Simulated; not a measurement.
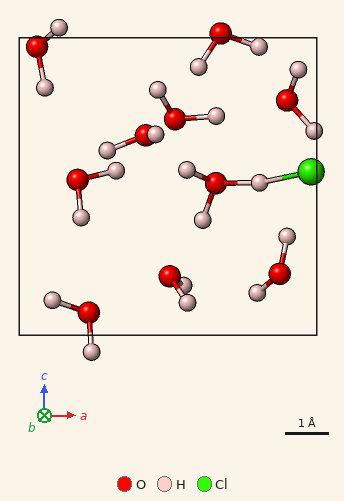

Starting frame of a dynamics run of a periodic cell with 10 H2O + 1 HCl at 1.025 g/cm³. A ball-and-stick model of the simulation cell, seen along the b axis.

All numbers below come from DFT PBE-D3(BJ), scalar-relativistic, plane waves, PAW.

Input
```yaml
accuracy: low
crystal:
  lattice:
    - [7.054004, 0.0, 0.0]
    - [0.0, 7.054004, 0.0]
    - [0.0, 0.0, 7.054004]
  atoms:
    - { symbol: O, position: [0.67321044, 0.12166461, 1.0100512] }
    - { symbol: H, position: [0.5992214, 0.08425286, 0.89743588] }
    - { symbol: H, position: [0.80201568, 0.1558932, 0.96472886] }
    - { symbol: O, position: [0.23002532, 0.88001615, 0.07178522] }
    - { symbol: H, position: [0.10767431, 0.82178966, 0.11334448] }
    - { symbol: H, position: [0.23924444, 0.83949655, -0.06053742] }
    - { symbol: O, position: [0.19249335, 0.52680836, 0.51804366] }
    - { symbol: H, position: [0.32187434, 0.56801787, 0.54899126] }
    - { symbol: H, position: [0.2039317, 0.47281444, 0.39135305] }
    - { symbol: O, position: [0.05599242, 0.23442186, 0.96530863] }
    - { symbol: H, position: [0.08250002, 0.20869729, 0.82762159] }
    - { symbol: H, position: [0.12993655, 0.13337944, 1.02949943] }
    - { symbol: O, position: [0.87159979, 0.7745994, 0.20218844] }
    - { symbol: H, position: [0.89624817, 0.8310697, 0.32759444] }
    - { symbol: H, position: [0.79617921, 0.87250962, 0.13803187] }
    - { symbol: O, position: [0.89635439, 0.59058654, 0.78501484] }
    - { symbol: H, position: [0.98743194, 0.56443653, 0.68234018] }
    - { symbol: H, position: [0.9343367, 0.50708843, 0.88838459] }
    - { symbol: O, position: [0.51973173, 0.65366366, 0.72195618] }
    - { symbol: H, position: [0.6584391, 0.62449796, 0.73247654] }
    - { symbol: H, position: [0.46202819, 0.57506716, 0.82062961] }
    - { symbol: O, position: [0.50190125, 0.41631653, 0.19394333] }
    - { symbol: H, position: [0.54824952, 0.54471917, 0.16285472] }
    - { symbol: H, position: [0.56153824, 0.32412766, 0.10500775] }
    - { symbol: O, position: [0.42165752, 1.02927228, 0.66770439] }
    - { symbol: H, position: [0.29240152, 1.03620223, 0.61668794] }
    - { symbol: H, position: [0.45424234, 0.89312008, 0.67071525] }
    - { symbol: O, position: [0.65723317, 0.27803263, 0.50682665] }
    - { symbol: H, position: [0.61266539, 0.33307226, 0.38283277] }
    - { symbol: H, position: [0.55979722, 0.18463893, 0.55130829] }
    - { symbol: Cl, position: [0.9771575, 0.05144375, 0.54511774] }
    - { symbol: H, position: [0.80387242, 0.18843687, 0.50827424] }
basis:
  ecutwfc: 420.0
kpoints:
  mp_grid: { grid: [1, 1, 1] }
hamiltonian:
  xc: pbe
  dispersion: d3bj
scf:
  occupations: { method: fermi_dirac, width: 0.02 }
  lower_state_search: "off"
md:
  timestep: 0.5
  n_steps: 300
  ensemble: nvt_langevin
  temperature: 500.0
  initial_velocities: maxwell_boltzmann
  seed: 653060
  friction: 0.02
```

Run as
```bash
dft run input.yaml --threads 1 --pin off --max-ram 3072MiB --backend cpu --events-out ev --progress --plain --runs-dir out
```

**What does the trajectory do?**

The mean temperature in the second half is 464 K (standard deviation 64 K). The potential energy still changes at the end, so equilibrium isn't shown. The potential energy in the second half lies on average 39.1 meV per atom above the first frame. In the second half of the run the atoms are, in the root-mean-square, this far from where they began (common drift taken out): H 0.78 Å, O 0.47 Å, Cl 0.26 Å. The heavy atoms stay within a fraction of a molecule's size of their starting places, while the hydrogen atoms travel further, as molecules turn; so short a run doesn't tell a liquid from a solid. Bond changes: 2 H–O bonds form between 75 fs and 138 fs; one H–O bond breaks at about 124 fs.

Along the run (each row but the first and the last is the mean over the interval that it begins):

```tsv
time (fs)	potential energy (meV/atom)	T (K)
0.0	0.0	484
15.0	26.6	338
30.0	32.5	401
45.0	30.9	471
60.0	31.1	418
75.0	32.1	399
90.0	33.3	451
105.0	35.9	557
120.0	47.9	465
135.0	46.4	447
150.0	43.3	571
```

The paths of the atoms:

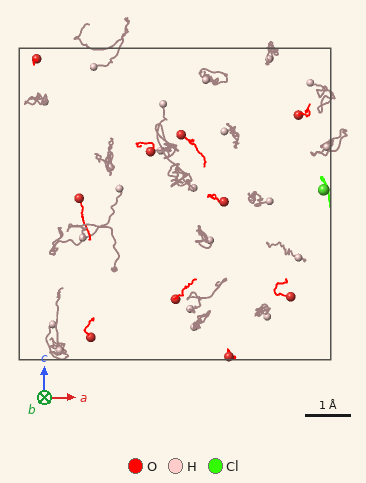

Limits of the set-up: the program's low-accuracy preset was used; the periodic images lie only 7.1 Å apart, so the values are limited by the cell's size.

Time and hardware: the PBE-D3(BJ) dynamics run behind this (32 atoms in its input) took 19 min on one thread of Intel Xeon at 2.5 GHz (Skylake/Cascade Lake), with a peak memory of 0.43 GiB. The host was shared with other jobs. The program was a development build.
